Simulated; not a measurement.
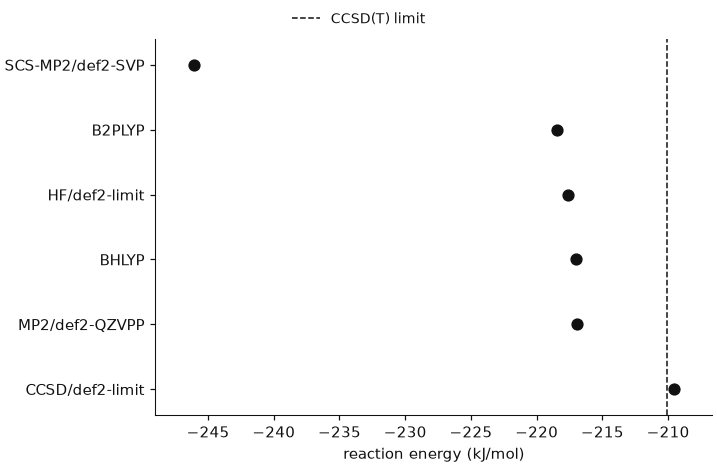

Electronic reaction energy of C₂H₆ClOY (C[O][Y]([CH3])[Cl]) + CH₄O (CO) → C₂H₆ClO₂Y (C[O][Y]([Cl])[O]C) + CH₄ (C) (SMILES in brackets) at several levels (functionals in def2-TZVPP unless a basis is named), isolated molecules at PBE0-D4 triple-zeta geometries, minima by their frequencies, no zero-point or thermal terms. The line is frozen-core CCSD(T) at the basis limit (MP2 extrapolated from triple and quadruple zeta, plus CCSD(T) less MP2 in a smaller set). B2PLYP holds a correlation term that converges slowly with the basis, so part of the distance to the limit is basis error. No dispersion term is added to B2PLYP. The distance of SCS-MP2/def2-SVP and MP2/def2-QZVPP to the limit includes basis error. Core potentials past Kr.

> Which level comes closest to the line (CCSD(T) limit), and which misses most?

Closest CCSD/def2-limit (−209.5 kJ/mol), against −210.1 kJ/mol; farthest SCS-MP2/def2-SVP (−246.1 kJ/mol).

> Give the values.

| level | kJ/mol | less CCSD(T) limit |
| --- | --- | --- |
| SCS-MP2/def2-SVP | −246.1 | −36.0 |
| B2PLYP | −218.5 | −8.4 |
| HF/def2-limit | −217.6 | −7.5 |
| BHLYP | −217.0 | −6.9 |
| MP2/def2-QZVPP | −216.9 | −6.8 |
| CCSD/def2-limit | −209.5 | 0.5 |
| CCSD(T) limit | −210.1 | 0.0 |

Known limits of this run: outer-core shells are correlated without core-valence functions, which makes the correlated values less sure; one conformer of each flexible molecule.
